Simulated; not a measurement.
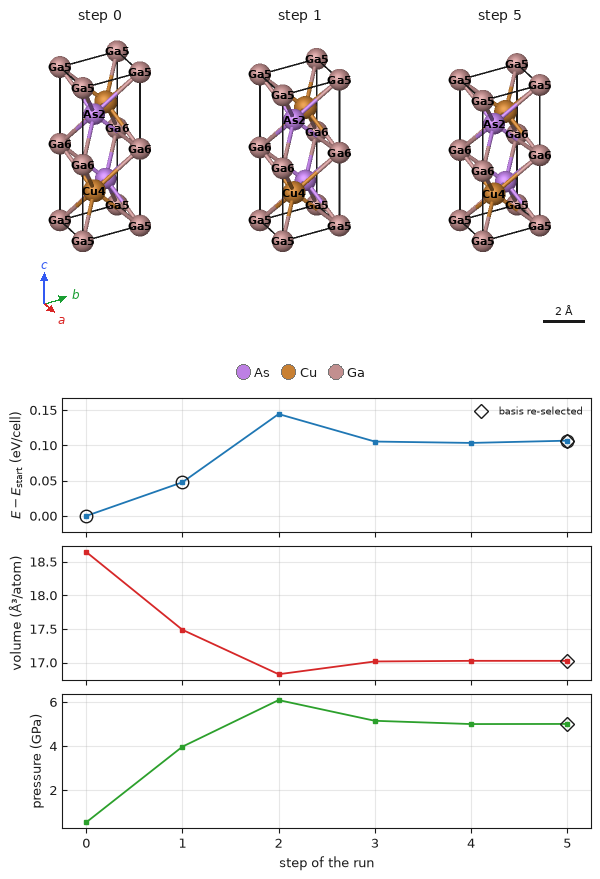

Frames of a relaxation of solid GaCuAs (a generated structure, set up in P6_3/mmc), marked on the history of the run. The picture is a ball-and-stick view of the cell of the calculation, seen slightly off an axis.

The start is a swapped structure.

All numbers below come from DFT, PAW plane waves, PBE. Settings: plane-wave cutoff 420 eV; k-point mesh 10 × 10 × 5; occupations gaussian; smearing width 0.2322 eV; no spin polarisation; cell and atoms relaxed; force threshold 0.03 eV/Å; at most 40 steps.

### Describe the path.

After 4 accepted moves (5 points after the start) the energy has risen by 0.107 eV per cell of the calculation. With the target pressure of 5 GPa, the enthalpy E + pV changes by −0.197 eV per cell of the calculation. All forces vanish by symmetry, so only the cell relaxes. The pressure goes from 0.54 to 5.01 GPa. The SCF was repeated once at an unchanged geometry on a basis and grid sized afresh for the cell, which shifted the energy by 3.2 meV per cell of the calculation at most. No atom moves by more than 0.005 Å relative to the cell. The drawn cell changes as follows: a = b 4.061 → 4.053 Å (−0.2 %), c 7.832 → 7.180 Å (−8.3 %); the volume changes by −8.7 %. Among the contacts that change: Cu–Ga 3.055 → 2.949 Å, As–Ga 3.055 → 2.949 Å, As–Cu 2.345 → 2.340 Å. Among the angles between lasting bonds that change: Cu–Ga–Cu 96.7° → 93.2°, Cu–Ga–Cu 83.3° → 86.8°. The space group stays P6_3/mmc (No. 194). From step 0 to 1: volume −6.2 %, energy +47.8 meV per cell of the calculation. From step 1 to 5: volume −2.6 %, energy +58.9 meV per cell of the calculation.

```
step  E − E(0), meV/atom  pressure, GPa  volume, Å³/atom                      note
   0                0.00           0.54           18.646                          
   1                7.96           3.98           17.488                          
   2               24.07           6.09           16.826                          
   3               17.57           5.15           17.017                          
   4               17.25           5.00           17.026                          
   5               17.78           5.01           17.026  same geometry, new basis
```

Cost: the run behind this (6 atoms in its input) took 88 s of wall time on 2 threads of Arm Neoverse V1, with a peak memory of 0.57 GiB. The command was `dft run input.yaml --threads 2 --pin off --max-ram 2560MiB --backend cpu --events-out ev --progress --plain --runs-dir out`. The host was shared, and the program was a development build.
